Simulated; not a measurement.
# (CdS)3(BeTe)1 [001] superlattice, started as zinc blende: phonon inputs changed

Which inputs matter for the phonons of (CdS)3(BeTe)1 [001] superlattice, started as zinc blende, and which break the run?

Method: DFT LDA, scalar-relativistic, plane waves, PAW.

The structure was built from a prototype and need not be the compound's stable phase.

In doubt: the program warns that the response may not be converged on this k-mesh, which bears on the force constants and all frequencies.

### 1. Starting point

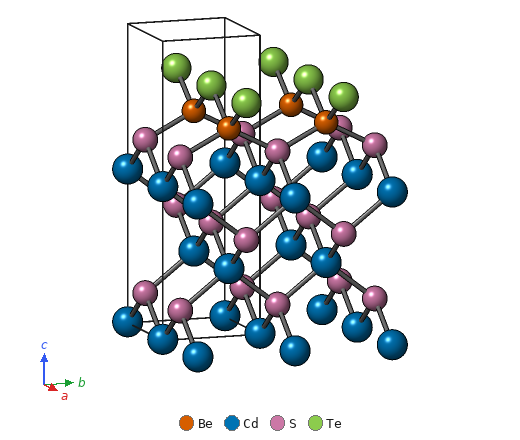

The starting structure, seen slightly off an axis (beryllium orange, cadmium blue, sulfur pink, tellurium green). 2×2×1 cells are drawn. Some periodic images of atoms are drawn too.

### 2. Linear response at the zone centre

The cell comes from relaxations at this level that are not shown. The zone centre is the only wavevector solved here; it holds the modes that light can see, as far as symmetry allows. The response to a homogeneous field gives the Born charges and the dielectric tensor, and its change with displacement the Raman tensors.

File input.yaml:

```yaml
crystal:
  lattice:
    - [2.8497923331, 2.8497923331, 0.0]
    - [-2.7891129016, 2.7891129016, 0.0]
    - [0.0, 0.0, 11.6284694852]
  atoms:
    - { symbol: Be, position: [0.5, 0.5, 0.7276941699] }
    - { symbol: Cd, position: [0.0, 0.0, 0.0035804709] }
    - { symbol: Cd, position: [0.5, 0.5, 0.2590038922] }
    - { symbol: Cd, position: [0.0, 0.0, 0.5140850739] }
    - { symbol: S, position: [0.5, 1.0, 0.1288274428] }
    - { symbol: S, position: [1.0, 0.5, 0.3840259301] }
    - { symbol: S, position: [0.5, 1.0, 0.6411344471] }
    - { symbol: Te, position: [1.0, 0.5, 0.8416485733] }
kpoints:
  mp_grid: { grid: [8, 8, 4] }
hamiltonian:
  xc: lda
scf:
  occupations: { method: fixed }
output:
  eigenvalues: true
phonons:
  method: dfpt
  dielectric: true
  rigid_motions: translations
  raman: true
```

Launch:

```bash
> dft run input.yaml --threads 8 --pin off --max-ram 14336MiB --backend cpu --events-out ev --progress --plain --runs-dir out
```

Numbers of over 12 decimals in the logs are rounded to 6 here.

Output:

```text
Engine: dft, x86_64-unknown-linux-gnu
Pseudopotentials: kind: paw
Pseudopotential: Be, paw, valence charge 2, recommended cutoff 420 eV (normal), Be.paw
Pseudopotential: Cd, paw, valence charge 20, recommended cutoff 420 eV (normal), Cd.paw
Pseudopotential: S, paw, valence charge 6, recommended cutoff 420 eV (normal), S.paw
Pseudopotential: Te, paw, valence charge 16, recommended cutoff 420 eV (normal), Te.paw
Functional definition: SPW92
  exchange = slater_x
  correlation = pw_c
Crystal: 8 atoms, lattice volume = 184.855 Å³
Basis set: ecut = 420 eV, 3635 PW (Γ), exchange–correlation on 54×54×160 points (8 copies of the dense FFT grid, shifted against one another)
Bands: 58, of which v1, the nominal top of the filled ones, is band 48 counted from 1 (47 counted from 0)
Symmetry: 4 space group operations
k-points: 132 of 256 (irreducible under 1 space group operation, time reversal used)
Non-local potential: Be, projectors of the file, l = 0: 2, l = 1: 2, l = 2: 1
Non-local potential: Cd, projectors of the file, l = 0: 3, l = 1: 2, l = 2: 2, l = 3: 1
Non-local potential: S, projectors of the file, l = 0: 2, l = 1: 2, l = 2: 2
Non-local potential: Te, projectors of the file, l = 0: 2, l = 1: 2, l = 2: 2, l = 3: 2
PAW form: soft (Blöchl's): semilocal exchange-correlation on the pseudo side does not see the compensation charge
PAW frozen core: Be, regenerated for the run's functional, and the local potential with it (the file was generated under x = pbe(κ = 0.804, μ = 0.219515), c = pbe(β = 0.066725))
PAW frozen core: Cd, regenerated for the run's functional, and the local potential with it (the file was generated under x = pbe(κ = 0.804, μ = 0.219515), c = pbe(β = 0.066725))
PAW frozen core: S, regenerated for the run's functional, and the local potential with it (the file was generated under x = pbe(κ = 0.804, μ = 0.219515), c = pbe(β = 0.066725))
PAW frozen core: Te, regenerated for the run's functional, and the local potential with it (the file was generated under x = pbe(κ = 0.804, μ = 0.219515), c = pbe(β = 0.066725))
PAW one-centre angular grid: Be, 110 points (default); XC on 64 Gauss nodes
PAW one-centre angular grid: Cd, 590 points (default); XC on 64 Gauss nodes
PAW one-centre angular grid: S, 110 points (default); XC on 64 Gauss nodes
PAW one-centre angular grid: Te, 590 points (default); XC on 64 Gauss nodes
Initial density: superposition of atomic densities (neutral atoms: chi_scale 0, normalization atom), corrected by the library's trained network
Initial wavefunctions: pseudopotential atomic-orbital guess
Functional: x = slater, c = lda
SCF iter   1: F=—  HF=-33882.086842 eV  |F-HF|=—  |Δ(HF+E_count)|=         —  Δρ=7.83e-3  dr2=1.18e-1  ethr=1.77e-3  ⟨swp⟩=5.6  Hψ=25982  notcnv=0  defer=1026
preconditioner: auto → Resta (q_TF=auto, 2.446 Å⁻¹)  ε∞=4.8  [insulator: Δε(μ)=0.605 eV  Ē_g=11.010 eV  n_scr=48 (ndim 8)  ℏωp=21.5 eV  f_vac=0.077  ε∞_Penn≈4.8]
SCF iter   2: F=—  HF=-33882.055142 eV  |F-HF|=—  |Δ(HF+E_count)|=   3.17e-2  Δρ=3.10e-3  dr2=1.88e-2  ethr=1.22e-4  ⟨swp⟩=2.7  Hψ=14055  notcnv=0  defer=1053
SCF iter   3: F=—  HF=-33882.049714 eV  |F-HF|=—  |Δ(HF+E_count)|=   5.43e-3  Δρ=9.26e-4  dr2=1.43e-3  ethr=1.96e-5  ⟨swp⟩=2.2  Hψ=8954  notcnv=0  defer=1056
SCF iter   4: F=—  HF=-33882.049408 eV  |F-HF|=—  |Δ(HF+E_count)|=   3.06e-4  Δρ=2.38e-4  dr2=1.23e-4  ethr=1.49e-6  ⟨swp⟩=2.5  Hψ=11206  notcnv=0  defer=1056
SCF iter   5: F=—  HF=-33882.049408 eV  |F-HF|=—  |Δ(HF+E_count)|=   6.14e-7  Δρ=6.76e-5  dr2=9.89e-6  ethr=1.28e-7  ⟨swp⟩=2.6  Hψ=12321  notcnv=0  defer=910
SCF iter   6: F=—  HF=-33882.049425 eV  |F-HF|=—  |Δ(HF+E_count)|=   1.77e-5  Δρ=1.66e-5  dr2=7.74e-7  ethr=1.03e-8  ⟨swp⟩=2.0  Hψ=10904  notcnv=0  defer=772
SCF iter   7: F=—  HF=-33882.049415 eV  |F-HF|=—  |Δ(HF+E_count)|=   1.04e-5  Δρ=5.29e-6  dr2=7.21e-8  ethr=8.06e-10  ⟨swp⟩=2.0  Hψ=12041  notcnv=0  defer=680
SCF iter   8: F=—  HF=-33882.049415 eV  |F-HF|=—  |Δ(HF+E_count)|=   1.15e-8  Δρ=1.85e-6  dr2=5.50e-9  ethr=7.51e-11  ⟨swp⟩=2.0  Hψ=13119  notcnv=0  defer=680
SCF iter   9: F=—  HF=-33882.049415 eV  |F-HF|=—  |Δ(HF+E_count)|=  1.89e-10  Δρ=7.11e-7  dr2=8.21e-10  ethr=5.73e-12  ⟨swp⟩=2.0  Hψ=13521  notcnv=0  defer=680
SCF iter  10: F=-33882.049415 eV  HF=-33882.049415 eV  |F-HF|=7.28e-12  |Δ(HF+E_count)|=  7.28e-11  Δρ=1.72e-7  dr2=8.99e-11  ethr=1.00e-12  ⟨swp⟩=14.1  Hψ=54343  notcnv=0
SCF 1 converged in 10 iterations: F = -33882.049415 eV  dr2 = 8.99e-11
  greatest PAW one-centre occupation: 1.000 electrons in one spin orbital (limit 2), on the Cd atom at site 1 (counted from 0), in its partial waves of l = 0
DFPT response loops at Γ: preconditioner auto → Resta (q_TF=auto, 2.446 Å⁻¹)  ε∞=11.0 (no band partly filled); β = 1.00, the filter's whole step (`scf.mixing.beta` (0.50) is not read by the response loops at its default; to damp them type it under 1.00, their step now; it binds the ground state too); Broyden in place of MSR1
── the response to a field inside a basis, on 14×16×6 k-points: an SCF that follows is theirs, and a resumed run solves both again ──
Bands: 49, of which v1, the nominal top of the filled ones, is band 48 counted from 1 (47 counted from 0)
k-points: 168
Initial density: handed on by an earlier stage of this run
Initial wavefunctions: pseudopotential atomic-orbital guess (no wavefunctions were taken with the density)
Eigensolver: Dense (168 Hₖ)
SCF iter   1: F=—  HF=-33881.825691 eV  |F-HF|=—  |Δ(HF+E_count)|=         —  Δρ=4.90e-4  dr2=1.43e-4  ethr=1.00e-1
preconditioner: auto → Resta (q_TF=auto, 2.446 Å⁻¹)  ε∞=6.6  [insulator: Δε(μ)=0.519 eV  Ē_g=9.119 eV  n_scr=48 (ndim 8)  ℏωp=21.5 eV  f_vac=0.067  ε∞_Penn≈6.6]
SCF iter   2: F=—  HF=-33881.825686 eV  |F-HF|=—  |Δ(HF+E_count)|=   5.12e-6  Δρ=2.44e-4  dr2=3.58e-5  ethr=1.48e-7
SCF iter   3: F=—  HF=-33881.825693 eV  |F-HF|=—  |Δ(HF+E_count)|=   7.07e-6  Δρ=5.55e-5  dr2=3.88e-6  ethr=3.73e-8
SCF iter   4: F=—  HF=-33881.825693 eV  |F-HF|=—  |Δ(HF+E_count)|=   2.16e-8  Δρ=1.03e-5  dr2=3.15e-7  ethr=4.04e-9
SCF iter   5: F=—  HF=-33881.825693 eV  |F-HF|=—  |Δ(HF+E_count)|=   1.73e-8  Δρ=4.04e-6  dr2=3.75e-8  ethr=3.29e-10
SCF iter   6: F=—  HF=-33881.825693 eV  |F-HF|=—  |Δ(HF+E_count)|=   1.05e-8  Δρ=7.05e-7  dr2=9.53e-10  ethr=3.90e-11
SCF iter   7: F=-33881.825693 eV  HF=-33881.825693 eV  |F-HF|=1.46e-11  |Δ(HF+E_count)|=  4.66e-10  Δρ=2.02e-7  dr2=9.44e-11  ethr=1.00e-12
SCF 1 converged in 7 iterations: F = -33881.825693 eV  dr2 = 9.44e-11
  greatest PAW one-centre occupation: 1.000 electrons in one spin orbital (limit 2), on the Cd atom at site 3 (counted from 0), in its partial waves of l = 0
DFPT response loops at Γ: preconditioner auto → Resta (q_TF=auto, 2.446 Å⁻¹)  ε∞=10.7 (no band partly filled); β = 1.00, the filter's whole step (`scf.mixing.beta` (0.50) is not read by the response loops at its default; to damp them type it under 1.00, their step now; it binds the ground state too); Broyden in place of MSR1
DFPT response loops at Γ: mixed as the last ones told, above
WARN: field response: ε∞ stands inside a basis, on 14×16×6 points; the force constants stand on the 8×8×4 k-mesh, whose period is 9.01 times the interband length at k = (0.0000, 0.0000, 0.0000), direct gap 0.531 eV, under 14: take them and everything formed from them as unconverged, and compare with a denser kpoints.mp_grid
SCF converged after 10 iterations
Free energy (F): -33882.049415 eV
Harris-Foulkes:  -33882.049415 eV  (|F-HF|=7.28e-12)
Internal energy: -33882.049415 eV  (E = F + TS)
E sigma→0 (E₀):  -33882.049415 eV
Fermi energy:    8.165956 eV
--- Per-component energies (eV) ---
  E_band       = -1762.655233
  E_kinetic    = 2040.729139
  E_local      = -13805.908777  (includes V_loc(G=0)·N_el)
  E_nonlocal   = -89.021714
  E_hartree    = 6585.250492
  E_xc         = -959.486376
  E_vxc        = -1054.138045  (∫ρ·V_xc dr)
  E_paw        = -18113.981674  (= ΣΔE_a)
  E_vpaw       = -2024.816400  (= ΣTr[D̂ρ^β])
  E_aug_tail   = -0.000169  (compensation charges beyond the density's cutoff)
  E_ewald      = -9543.098584
  E_core_change = 3.468247  (= ΣΔE_core)
  E_smearing   = -0.000000  (= −TS)
  E_closure    = -0.000000  (closes the sum)
  Σ components = -33882.049415   (vs F -33882.049415, Δ=0.00e0)
--- Band table (eV; the first three rows and the last of 132) ---
  k-point 0: bands = [... 44 lower, 6.6732, 7.0864, 7.5229, 8.1323, 8.6631, 10.1208, 10.7659, 11.0025, ... 6 higher]
  k-point 1: bands = [... 44 lower, 6.7317, 6.7615, 7.4347, 8.1001, 8.9740, 10.0848, 10.6449, 10.9906, ... 6 higher]
  k-point 2: bands = [... 44 lower, 6.7479, 6.7883, 7.3133, 8.0663, 9.3329, 9.9633, 10.5226, 10.9638, ... 6 higher]
  k-point 131: bands = [... 44 lower, 4.8988, 4.9262, 5.3408, 5.4119, 10.7551, 11.0618, 11.0733, 11.2647, ... 6 higher]
--- Phonons (Γ-DFPT): 16 representative perturbations + reference, on 132 of 256 k-points (Σ response iterations 62) ---
  k mesh reduced under 1 symmetry operation, with k and −k counted as one. Each operation leaves every solved perturbation unchanged. A smaller set is not considered because the run solves the response to a homogeneous field
  ASR residual: 7.118e-5 → 0.000e0 eV/Å²; symmetrization residual: 5.089e-6 eV/Å²
  ASR residual per site (eV/Å²): 4.68e-6 2.38e-5 2.07e-5 1.14e-5 6.69e-5 7.12e-5 4.36e-5 6.83e-5
  Γ frequencies (cm⁻¹): 0.00 0.00 0.00 43.03 43.71 48.32 49.07 75.64 100.41 102.99 121.74 158.85 172.65 252.34 253.96 257.01 270.42 270.99 282.39 283.94 300.14 307.29 458.51 487.02
  ε∞ (high-frequency dielectric tensor):
        7.240924    -0.331589     0.000000
       -0.331589     7.240924     0.000000
        0.000000     0.000000     7.077416
  ε⁰ (static dielectric tensor: ions relaxed, cell fixed):
       11.063765    -1.321942     0.000000
       -1.321942    11.063765     0.000000
        0.000000     0.000000     9.724170
  ε⁰ − ε∞ (ionic part):
        3.822841    -0.990353     0.000000
       -0.990353     3.822841     0.000000
        0.000000     0.000000     2.646754
  softest optical mode at Γ: 43.03 cm⁻¹; the repairs (sum rule, projections) moved no ω² at Γ by more than (2.07 cm⁻¹)²
  Born effective charges Z* (e; rows j = field, columns β = displacement):
    site 0:
         1.95008   -0.13795    0.00000
        -0.13795    1.95008   -0.00000
         0.00000    0.00000    1.20829
    site 1:
         1.98837    0.02335    0.00000
         0.02335    1.98837    0.00000
         0.00000   -0.00000    2.12885
    site 2:
         2.08736    0.01099    0.00000
         0.01099    2.08736   -0.00000
         0.00000    0.00000    2.31569
    site 3:
         2.04309    0.02011    0.00000
         0.02011    2.04309   -0.00000
         0.00000   -0.00000    2.38084
    site 4:
        -2.15541    0.00905   -0.00000
         0.00905   -2.15541   -0.00000
         0.00000   -0.00000   -2.27056
    site 5:
        -2.08516   -0.03960   -0.00000
        -0.03960   -2.08516   -0.00000
        -0.00000   -0.00000   -2.33753
    site 6:
        -2.34365    0.29685    0.00000
         0.29685   -2.34365   -0.00000
        -0.00000   -0.00000   -1.80968
    site 7:
        -1.48468   -0.18279    0.00000
        -0.18279   -1.48468   -0.00000
        -0.00000   -0.00000   -1.61589
  Z* charge neutrality: 1.876e-2 e pre-enforcement
  solved inside a basis spanned on kpoints, on 14×16×6 k-points transformed towards the longest dipole: ε∞ is read to err by 3.8e-2, Z* by 3.1e-2 e (field_mesh: kpoints solves on kpoints); Z* is corrected for what the basis lacks
  Raman tensors (in the event stream and the table raman_tensors.tsv): an entry may err by 5.0e0 Å², one of the second-order susceptibility by 1.4e1 pm/V (basis, points and sum rule); their sum over the sites missed zero by 1.155e-2 Å² ahead of its enforcement
  optical modes at Γ without the LO–TO term, one row a degenerate level:
      ω (cm⁻¹)  modes    IR ((D/Å)²/amu)  static Raman (Å⁴/amu)  depolarisation
         43.03      1             0.0344                 8.1960           0.750
         43.71      1             0.0003                 0.0702           0.750
         48.32      1             0.0012                 0.0672           0.750
         49.07      1             0.0256                 2.4379           0.750
         75.64      1             0.1694                33.3241           0.750
        100.41      1             0.0675                11.9013           0.079
        102.99      1             0.5301               188.4557           0.750
        121.74      1             0.1037                71.2348           0.195
        158.85      1             0.4726               165.5922           0.750
        172.65      1             1.1599               551.7065           0.145
        252.34      1            10.3236                 5.6794           0.750
        253.96      1            10.4674                 4.6023           0.750
        257.01      1             4.0597               739.8980           0.100
        270.42      1             0.6746                 0.9903           0.750
        270.99      1             0.1058                37.1078           0.750
        282.39      1             7.7701               467.7225           0.113
        283.94      1             0.2912                60.1224           0.750
        300.14      1            13.3236                 5.2874           0.750
        307.29      1             0.0010               838.9614           0.115
        458.51      1            10.0602               179.3371           0.750
        487.02      1             4.2402              4851.6832           0.065
  optical modes at Γ + LO–TO along q̂ = [1.0000, 0.0000, 0.0000]:
      ω (cm⁻¹)  modes    IR ((D/Å)²/amu)  static Raman (Å⁴/amu)  depolarisation
         43.23      1             0.0210                 9.5620           0.750
         43.72      1             0.0002                 0.0729           0.750
         48.32      1             0.0011                 0.0471           0.750
         49.21      1             0.0172                 3.5711           0.750
         76.21      1             0.1409                28.8458           0.750
        100.41      1             0.0675                11.9013           0.079
        104.36      1             0.3339               236.8508           0.750
        121.74      1             0.1037                71.2348           0.195
        159.58      1             0.2965               130.4480           0.750
        172.65      1             1.1599               551.7065           0.145
        253.12      1            10.1878                 6.9473           0.750
        257.01      1             4.0597               739.8980           0.100
        268.10      1             1.7989                37.9414           0.750
        270.92      1             0.1380                31.7013           0.750
        274.23      1             2.2057                51.3610           0.750
        282.39      1             7.7701               467.7225           0.113
        284.30      1             0.6363                71.1918           0.750
        307.29      1             0.0010               838.9614           0.115
        326.29      1            19.0602               219.0504           0.750
        469.29      1            11.6424               527.0271           0.750
        487.02      1             4.2402              4851.6832           0.065
  optical modes at Γ + LO–TO along q̂ = [0.0000, 1.0000, 0.0000]:
      ω (cm⁻¹)  modes    IR ((D/Å)²/amu)  static Raman (Å⁴/amu)  depolarisation
         43.23      1             0.0210                 9.5620           0.750
         43.72      1             0.0002                 0.0729           0.750
         48.32      1             0.0011                 0.0471           0.750
         49.21      1             0.0172                 3.5711           0.750
         76.21      1             0.1409                28.8458           0.750
        100.41      1             0.0675                11.9013           0.079
        104.36      1             0.3339               236.8508           0.750
        121.74      1             0.1037                71.2348           0.195
        159.58      1             0.2965               130.4480           0.750
        172.65      1             1.1599               551.7065           0.145
        253.12      1            10.1878                 6.9473           0.750
        257.01      1             4.0597               739.8980           0.100
        268.10      1             1.7989                37.9414           0.750
        270.92      1             0.1380                31.7013           0.750
        274.23      1             2.2057                51.3610           0.750
        282.39      1             7.7701               467.7225           0.113
        284.30      1             0.6363                71.1918           0.750
        307.29      1             0.0010               838.9614           0.115
        326.29      1            19.0602               219.0504           0.750
        469.29      1            11.6424               527.0271           0.750
        487.02      1             4.2402              4851.6832           0.065
  optical modes at Γ + LO–TO along q̂ = [0.0000, 0.0000, 1.0000]:
      ω (cm⁻¹)  modes    IR ((D/Å)²/amu)  static Raman (Å⁴/amu)  depolarisation
         43.03      1             0.0344                 8.1960           0.750
         43.71      1             0.0003                 0.0702           0.750
         48.32      1             0.0012                 0.0672           0.750
         49.07      1             0.0256                 2.4379           0.750
         75.64      1             0.1694                33.3241           0.750
        100.78      1             0.0315                 4.1841           0.113
        102.99      1             0.5301               188.4557           0.750
        122.22      1             0.0486                47.7448           0.246
        158.85      1             0.4726               165.5922           0.750
        176.35      1             0.5330               419.3785           0.181
        252.34      1            10.3236                 5.6794           0.750
        253.96      1            10.4674                 4.6023           0.750
        262.85      1             0.7395              1320.6762           0.087
        270.42      1             0.6746                 0.9903           0.750
        270.99      1             0.1058                37.1078           0.750
        283.94      1             0.2912                60.1224           0.750
        300.14      1            13.3236                 5.2874           0.750
        307.26      1             0.1429               819.8431           0.125
        309.40      1            10.4218                66.1358           0.030
        458.51      1            10.0602               179.3371           0.750
        495.05      1             5.4850              6990.1164           0.055
```

The job ended after 15 min (8 threads of Intel Xeon 6975P-C (Granite Rapids), shared host; peak memory 5.8 GiB).

The column dr2 measures how far the density is from self-consistency, as an energy; F and HF (Harris–Foulkes) agree once it is small.

This step gave:

```yaml
gap_on_the_k_mesh: 0.4971 eV
volume_per_atom: 23.11 Å³
sum_rule_residual_before_enforcement: 7.12e-5 eV/Å²
miss_of_the_charge_sum_rule: 0.01876 e
estimated_error_of_the_dielectric_tensor: 0.03814
estimated_error_of_the_born_charges: 0.03066 e
point_group: mm2
highest_optical_mode_at_the_zone_centre_no_lo_to_term: 487.0 cm⁻¹
lowest_optical_zone_centre_mode: 43.03 cm⁻¹
mean_high_frequency_dielectric_constant: 7.186
largest_born_charge_third_of_the_trace: -2.194 e
mean_static_dielectric_constant: 10.62
top_of_the_zone_centre_spectrum_with_the_field: 495.1 cm⁻¹
```

[end of part 1 of 2]

[Logs are printed without paths, hosts, clocks, repeated set-up lines and the standing remarks that a program may print on its own settings, such as how far it seeks lower states.]

[Hosts, paths, dates, database ids (printed as entryN), source tags and the programs' standing remarks are cut or masked in the printed files.]
